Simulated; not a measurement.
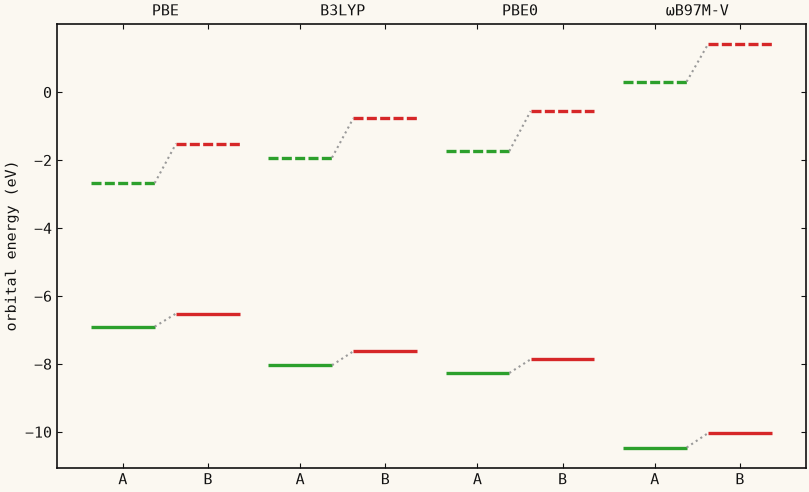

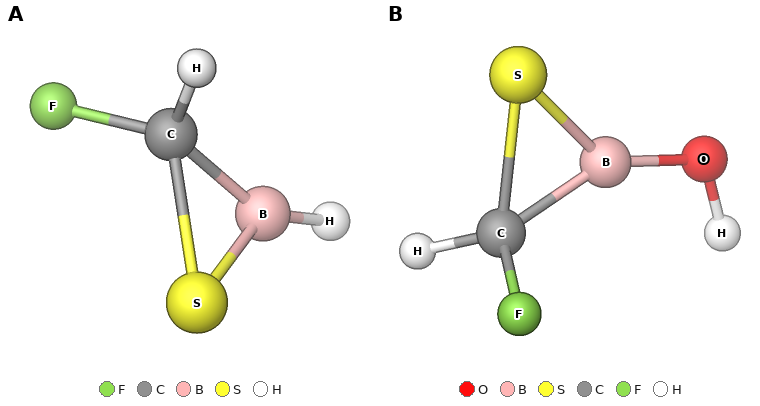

One change: A, CH₂BFS (SMILES F[C@@H]1BS1), becomes B, CH₂BFOS (SMILES OB1S[C@@H]1F). H on B is replaced by OH. HOMO (solid) and LUMO (dashed) computed in def2-TZVPP at PBE0-D4/def2-TZVP geometries, both minima by their frequencies, gas phase. Empty levels above zero depend strongly on the basis.

**What does the change do to HOMO and LUMO?**

PBE: the HOMO rises by 0.38 eV, the LUMO rises by 1.16 eV, and the separation goes from 4.23 to 5.00 eV. B3LYP: the HOMO rises by 0.41 eV, the LUMO rises by 1.16 eV, and the separation goes from 6.11 to 6.86 eV. PBE0: the HOMO rises by 0.40 eV, the LUMO rises by 1.17 eV, and the separation goes from 6.53 to 7.31 eV. ωB97M-V: the HOMO rises by 0.42 eV, the LUMO rises by 1.10 eV, and the separation goes from 10.77 to 11.45 eV.

**Do the functionals agree on the effect?**

They agree on the direction for both levels; the HOMO shift lies between 0.38 and 0.42 eV and the LUMO shift between 1.10 and 1.17 eV, while the separations themselves differ by up to 6.5 eV between functionals.
